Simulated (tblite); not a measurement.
**Geometry relaxation of BSi4H11O2 (part 1 of 3)**

BSi4H11O2, SMILES [SiH3]OB[SiH2]O[SiH2][SiH3], computed with GFN2-xTB geometry optimisation, gas phase (tblite 0.8.0).

It belongs to a series of runs on one base structure; here: H on B replaced by OSiH3.

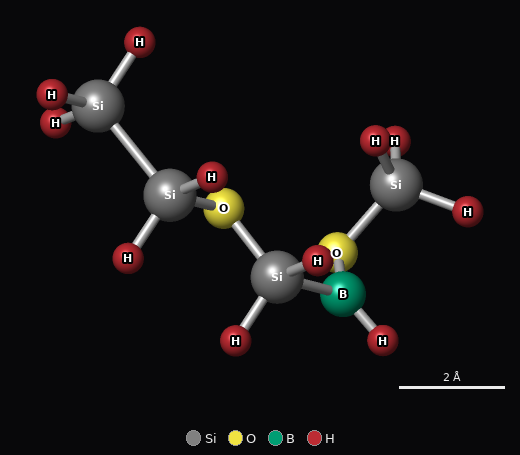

Fig. 1: The structure as given in the input (ball-and-stick view, seen at a tilt). Bond lengths as drawn: B–H 1.17 Å, B–O 1.48 Å, B–Si 1.94 Å, H–Si 1.46 to 1.49 Å, O–Si 1.71 to 1.73 Å and Si–Si 2.23 Å.

Input file
```
{"job": {"kind": "relax", "xc": "GFN2-xTB", "basis": "xTB"}, "charge": 0, "multiplicity": 1}
Si     2.940400     1.658200    -0.202700
O      2.511100     0.410800    -1.314200
B      2.415500    -0.815600    -0.497900
Si     0.677800    -1.382100     0.167300
O     -0.508500    -0.224100    -0.250900
Si    -1.989100    -0.775000     0.425200
Si    -3.601300     0.683200    -0.073800
H      4.213800     1.356400     0.468400
H      3.084000     2.919600    -0.940700
H      1.863900     1.824200     0.807100
H      3.351900    -1.498700    -0.336200
H      0.766200    -1.507900     1.642100
H      0.343300    -2.695000    -0.405000
H     -2.340500    -2.089600    -0.130100
H     -1.868900    -0.852500     1.894400
H     -3.260100     2.000400     0.492700
H     -3.736400     0.780500    -1.527600
H     -4.871800     0.213300     0.513100
```

The first line tells a small driver script what to run in tblite; the rest is the geometry in Å.

Hardware: 1 CPU thread, shared host.

Launch command:
```bash
OMP_NUM_THREADS=1 python <driver script> task.json out
```

What the program printed
```
step      E/eV     max force
  0    -599.25882    3.792
  1    -599.70483    2.417
  2    -599.95787    1.936
  3    -600.04962    1.141
  4    -600.16378    0.727
  5    -600.20378    0.737
  6    -600.27584    0.647
  7    -600.32696    0.618
  8    -600.37346    0.488
  9    -600.40408    0.467
 10    -600.43360    0.494
 11    -600.46746    0.464
 12    -600.50885    0.514
 13    -600.54858    0.480
 14    -600.57887    0.431
 15    -600.60216    0.364
 16    -600.62722    0.423
 17    -600.65622    0.499
 18    -600.68189    0.358
 19    -600.70392    0.348
 20    -600.72436    0.410
 21    -600.74200    0.401
 22    -600.75944    0.322
 23    -600.77815    0.344
 24    -600.79486    0.296
 25    -600.80480    0.287
 26    -600.81027    0.333
 27    -600.81586    0.193
 28    -600.82247    0.190
 29    -600.82832    0.231
 30    -600.83394    0.263
 31    -600.83807    0.135
 32    -600.84129    0.120
 33    -600.84431    0.175
 34    -600.84788    0.202
 35    -600.85107    0.226
 36    -600.85393    0.177
 37    -600.85708    0.214
 38    -600.86045    0.230
 39    -600.86322    0.152
 40    -600.86522    0.144
 41    -600.86679    0.113
 42    -600.86864    0.151
 43    -600.87100    0.146
 44    -600.87362    0.151
 45    -600.87605    0.122
 46    -600.87840    0.141
 47    -600.88086    0.125
 48    -600.88341    0.126
 49    -600.88588    0.154
 50    -600.88866    0.141
 51    -600.89201    0.136
 52    -600.89525    0.121
 53    -600.89775    0.112
 54    -600.89978    0.121
 55    -600.90199    0.131
 56    -600.90477    0.149
 57    -600.90805    0.150
 58    -600.91128    0.137
 59    -600.91410    0.154
 60    -600.91688    0.146
 61    -600.91948    0.124
 62    -600.92171    0.123
 63    -600.92359    0.098
 64    -600.92551    0.143
 65    -600.92761    0.139
 66    -600.93066    0.161
 67    -600.93393    0.142
 68    -600.93646    0.107
 69    -600.93811    0.070
 70    -600.93914    0.065
 71    -600.93991    0.062
 72    -600.94089    0.076
 73    -600.94228    0.076
 74    -600.94398    0.078
 75    -600.94537    0.063
 76    -600.94614    0.054
 77    -600.94653    0.053
 78    -600.94714    0.051
 79    -600.94796    0.068
 80    -600.94893    0.080
 81    -600.94990    0.063
 82    -600.95070    0.056
 83    -600.95134    0.055
 84    -600.95194    0.053
 85    -600.95253    0.051
 86    -600.95305    0.051
 87    -600.95363    0.063
 88    -600.95456    0.095
 89    -600.95608    0.127
 90    -600.95789    0.115
 91    -600.95926    0.079
 92    -600.96008    0.078
 93    -600.96089    0.083
 94    -600.96238    0.123
 95    -600.96517    0.167
 96    -600.96895    0.164
 97    -600.97256    0.172
 98    -600.97553    0.138
 99    -600.97762    0.107
100    -600.97892    0.091
101    -600.98031    0.084
102    -600.98189    0.074
103    -600.98353    0.077
104    -600.98612    0.102
105    -600.98896    0.097
106    -600.99084    0.097
107    -600.99179    0.076
108    -600.99253    0.066
109    -600.99349    0.073
110    -600.99457    0.067
111    -600.99604    0.079
112    -600.99687    0.073
113    -600.99766    0.055
114    -600.99823    0.037
115    -600.99854    0.041
116    -600.99877    0.036
117    -600.99908    0.040
118    -600.99960    0.042
119    -601.00053    0.056
120    -601.00153    0.059
121    -601.00228    0.046
122    -601.00271    0.033
123    -601.00307    0.040
124    -601.00341    0.038
125    -601.00377    0.040
126    -601.00410    0.038
127    -601.00444    0.040
128    -601.00486    0.046
129    -601.00542    0.058
130    -601.00606    0.064
131    -601.00678    0.073
132    -601.00752    0.082
133    -601.00840    0.087
134    -601.00957    0.116
135    -601.01125    0.148
136    -601.01325    0.164
137    -601.01555    0.162
138    -601.01759    0.141
139    -601.01936    0.093
140    -601.02025    0.066
141    -601.02116    0.058
142    -601.02225    0.063
143    -601.02395    0.079
144    -601.02605    0.102
145    -601.02790    0.111
146    -601.03050    0.100
147    -601.03215    0.138
148    -601.03324    0.082
149    -601.03431    0.065
150    -601.03521    0.080
151    -601.03628    0.092
152    -601.03733    0.069
153    -601.03818    0.064
154    -601.03876    0.061
155    -601.03926    0.058
156    -601.03977    0.049
157    -601.04034    0.058
158    -601.04078    0.047
159    -601.04117    0.042
160    -601.04151    0.045
161    -601.04186    0.050
162    -601.04231    0.070
163    -601.04292    0.071
164    -601.04354    0.048
165    -601.04390    0.040
166    -601.04401    0.043
167    -601.04415    0.030
168    -601.04424    0.024
169    -601.04439    0.025
170    -601.04454    0.032
171    -601.04469    0.037
172    -601.04482    0.031
173    -601.04499    0.039
174    -601.04518    0.053
175    -601.04541    0.046
176    -601.04565    0.040
177    -601.04586    0.041
178    -601.04603    0.031
179    -601.04621    0.045
180    -601.04645    0.049
181    -601.04677    0.050
182    -601.04715    0.049
183    -601.04750    0.040
184    -601.04778    0.037
185    -601.04800    0.038
186    -601.04824    0.046
187    -601.04855    0.064
188    -601.04904    0.058
189    -601.04947    0.044
190    -601.04977    0.034
191    -601.04999    0.037
192    -601.05013    0.032
193    -601.05023    0.020
194    -601.05032    0.020
195    -601.05042    0.032
196    -601.05054    0.040
197    -601.05066    0.036
198    -601.05074    0.021
199    -601.05079    0.016
200    -601.05082    0.011
201    -601.05084    0.009
```

Trajectory as extended XYZ (Å, eV, eV/Å), 26 of the 202 frames kept, from step=0 to step=201
```
18
Properties=species:S:1:pos:R:3:forces:R:3 step=0 energy=-599.25882
Si    2.9404    1.6582   -0.2027   -0.6530  -0.6720  -1.1040
O     2.5111    0.4108   -1.3142    0.8330  -0.7790   3.6160
B     2.4155   -0.8156   -0.4979   -0.3550   2.0450  -2.1030
Si    0.6778   -1.3821    0.1673    0.1990   1.2980  -0.6490
O    -0.5085   -0.2241   -0.2509   -0.5610  -2.4610   1.6220
Si   -1.9891   -0.7750    0.4252    1.0130   0.3280  -0.3370
Si   -3.6013    0.6832   -0.0738   -0.2530   0.6450  -0.1680
H     4.2138    1.3564    0.4684   -0.1040  -0.0830  -0.0440
H     3.0840    2.9196   -0.9407   -0.0850  -0.4060  -0.2050
H     1.8639    1.8242    0.8071    0.2730  -0.1240  -0.2070
H     3.3519   -1.4987   -0.3362    0.1890   0.2110  -0.1190
H     0.7662   -1.5079    1.6421   -0.2890  -0.1060  -0.1360
H     0.3433   -2.6950   -0.4050   -0.2540  -0.0040   0.1680
H    -2.3405   -2.0896   -0.1301    0.2740  -0.0450   0.1700
H    -1.8689   -0.8525    1.8944    0.2000  -0.2230  -0.2070
H    -3.2601    2.0004    0.4927   -0.3100  -0.0110  -0.1470
H    -3.7364    0.7805   -1.5276   -0.2580   0.1970   0.0030
H    -4.8718    0.2133    0.5131    0.1400   0.1900  -0.1510
18
Properties=species:S:1:pos:R:3:forces:R:3 step=8 energy=-600.37346
Si    2.9718    1.7680   -0.1407   -0.0430  -0.0470  -0.2000
O     2.6590    0.4575   -1.0391   -0.0610   0.1680  -0.0110
B     2.4282   -0.7879   -0.6575   -0.0080  -0.2080   0.4410
Si    0.7461   -1.4212    0.1182    0.0680   0.1890  -0.2210
O    -0.5661   -0.4640   -0.0897    0.0560   0.1350  -0.1750
Si   -2.0585   -0.8120    0.4689    0.1100  -0.0750   0.0470
Si   -3.5963    0.7627   -0.1209    0.0650  -0.0590   0.0480
H     4.2353    1.3789    0.5029    0.0040   0.3740   0.1400
H     3.0501    2.8663   -1.1185   -0.0170  -0.2590   0.1920
H     1.8620    1.8357    0.8274    0.1980   0.2360  -0.0210
H     3.3835   -1.4707   -0.4519   -0.0800  -0.0870  -0.3450
H     0.7596   -1.5403    1.5844    0.2380  -0.1170   0.1100
H     0.2974   -2.7289   -0.3474    0.0070  -0.3380  -0.0390
H    -2.2986   -2.1497   -0.0796   -0.2010  -0.0770   0.1050
H    -1.8349   -0.9372    1.9135   -0.2030  -0.0920   0.0810
H    -3.3593    2.0914    0.4568   -0.0580   0.0250  -0.1360
H    -3.8358    0.8763   -1.5629   -0.0180   0.1390   0.0300
H    -4.8523    0.2813    0.4673   -0.0570   0.0930  -0.0450
18
Properties=species:S:1:pos:R:3:forces:R:3 step=16 energy=-600.62722
Si    3.0139    1.8372   -0.1017   -0.1020   0.1610   0.0100
O     2.7111    0.4391   -0.8285    0.0670   0.0990   0.0790
B     2.4474   -0.8324   -0.6419   -0.0570  -0.1780  -0.1600
Si    0.7647   -1.5188    0.0779    0.1040   0.2440  -0.0710
O    -0.5856   -0.5996   -0.0714   -0.0390   0.0880  -0.0100
Si   -2.0898   -0.8692    0.5115   -0.0740   0.0140  -0.0060
Si   -3.5681    0.7868   -0.1409   -0.0730   0.0290   0.0260
H     4.2703    1.6952    0.6294    0.1620   0.0550  -0.0240
H     3.0251    2.7591   -1.2253    0.0380   0.0950  -0.0230
H     1.9580    2.0577    0.8799   -0.1360   0.1620   0.0860
H     3.3733   -1.5580   -0.7767   -0.0740  -0.2220  -0.0780
H     0.9239   -1.6523    1.5234    0.0490  -0.0680   0.4130
H     0.3280   -2.8488   -0.3074   -0.0370  -0.3730  -0.1960
H    -2.4190   -2.2246    0.0480   -0.1590   0.0210  -0.0990
H    -1.9533   -1.0619    1.9668   -0.0400   0.1640  -0.0150
H    -3.4465    2.1701    0.3349    0.2440  -0.0050   0.1450
H    -3.8908    1.0334   -1.5498    0.1740  -0.1690  -0.1580
H    -4.8714    0.3933    0.4029   -0.0460  -0.1150   0.0820
18
Properties=species:S:1:pos:R:3:forces:R:3 step=24 energy=-600.79486
Si    3.0036    1.9065   -0.0567   -0.0380  -0.1330  -0.0900
O     2.8087    0.4068   -0.6165    0.0510  -0.1510   0.0390
B     2.4345   -0.8543   -0.6589   -0.0860  -0.0590  -0.0230
Si    0.7722   -1.5900    0.1019    0.0590   0.2080  -0.0260
O    -0.6014   -0.6925   -0.0234   -0.0570  -0.0530  -0.0070
Si   -2.1396   -0.8813    0.5069   -0.0010   0.0120   0.0350
Si   -3.5782    0.8028   -0.1498    0.1210  -0.0890   0.0280
H     4.2898    1.9011    0.6146    0.2590  -0.0290   0.1400
H     3.0237    2.7373   -1.2455   -0.0730   0.0780  -0.1820
H     1.9641    2.2686    0.8943   -0.2020   0.0410   0.0770
H     3.2392   -1.6596   -1.0303   -0.0800   0.2570  -0.0440
H     0.9985   -1.7346    1.5528   -0.0760  -0.1010   0.1200
H     0.3863   -2.9362   -0.3480   -0.0010  -0.0180  -0.0120
H    -2.5830   -2.2060    0.0429    0.0200   0.0290  -0.0110
H    -2.0400   -0.9954    1.9700   -0.0090   0.0090   0.0040
H    -3.3193    2.1574    0.3677    0.0020  -0.0990  -0.0270
H    -3.7826    0.9770   -1.5964    0.0130  -0.0120   0.0670
H    -4.8852    0.3986    0.4056    0.0990   0.1080  -0.0880
18
Properties=species:S:1:pos:R:3:forces:R:3 step=32 energy=-600.84129
Si    3.0174    1.9231   -0.0370   -0.0350  -0.0090  -0.0200
O     2.8753    0.3842   -0.4986   -0.1140  -0.0010  -0.0080
B     2.4112   -0.8362   -0.6513   -0.0140   0.0550   0.0110
Si    0.7713   -1.5988    0.1346    0.0960   0.0650  -0.0300
O    -0.6216   -0.7368   -0.0091    0.0530  -0.0270   0.0680
Si   -2.1523   -0.9126    0.5349    0.0020   0.0200  -0.0120
Si   -3.5244    0.7858   -0.1582   -0.0460   0.0420  -0.0040
H     4.3197    1.9629    0.6258   -0.0020   0.0090   0.0300
H     2.9743    2.6861   -1.2817    0.0060  -0.0160  -0.0330
H     1.9363    2.3334    0.8610   -0.0190  -0.0150   0.0360
H     3.1552   -1.5865   -1.1912   -0.0200  -0.0430  -0.0610
H     0.9771   -1.8134    1.5835   -0.0780  -0.0130   0.0410
H     0.4190   -2.9439   -0.3553   -0.0050   0.0120  -0.0140
H    -2.6346   -2.2074    0.0393    0.0430  -0.0660   0.0660
H    -2.0750   -0.9788    2.0003    0.0240  -0.0810   0.0000
H    -3.2649    2.1275    0.3683    0.0860   0.0620  -0.0100
H    -3.7361    0.9586   -1.5968    0.0660   0.0160  -0.0690
H    -4.8566    0.4591    0.3626   -0.0430  -0.0120   0.0100
18
Properties=species:S:1:pos:R:3:forces:R:3 step=40 energy=-600.86522
Si    3.0009    1.9326   -0.0294   -0.0440   0.0170  -0.0330
O     2.8475    0.3908   -0.4698   -0.0170  -0.0270   0.0330
B     2.3885   -0.8268   -0.6454   -0.0220   0.1200  -0.0760
Si    0.7768   -1.6036    0.1749    0.0000  -0.0120   0.0020
O    -0.6136   -0.7370    0.0333   -0.0060  -0.0310   0.0040
Si   -2.1534   -0.9278    0.5498    0.0000   0.0100   0.0160
Si   -3.4984    0.7928   -0.1671    0.0450  -0.0070  -0.0070
H     4.3043    1.9937    0.6378   -0.0720  -0.0130  -0.0190
H     2.9520    2.6417   -1.3079    0.0160   0.0430   0.0330
H     1.9120    2.3510    0.8588    0.0210   0.0060   0.0160
H     3.0797   -1.5260   -1.3114   -0.0180  -0.0670   0.0190
H     0.9116   -1.8626    1.6237    0.0180  -0.0040   0.0060
H     0.4469   -2.9296   -0.3775   -0.0510  -0.0280   0.0080
H    -2.6178   -2.2422    0.0878    0.0320  -0.0280  -0.0180
H    -2.0782   -1.0271    2.0123    0.0000  -0.0080   0.0520
H    -3.1674    2.1291    0.3483   -0.0030  -0.0250  -0.0260
H    -3.6474    0.9568   -1.6199    0.0240   0.0050   0.0290
H    -4.8528    0.5003    0.3330    0.0770   0.0500  -0.0400
```

The GFN2-xTB geometry optimisation behind this (18 atoms in its input) took 2.1 s of wall time on one thread of Arm Neoverse V1, with a peak memory of 0.18 GiB. The machine was shared, so the time is rough.
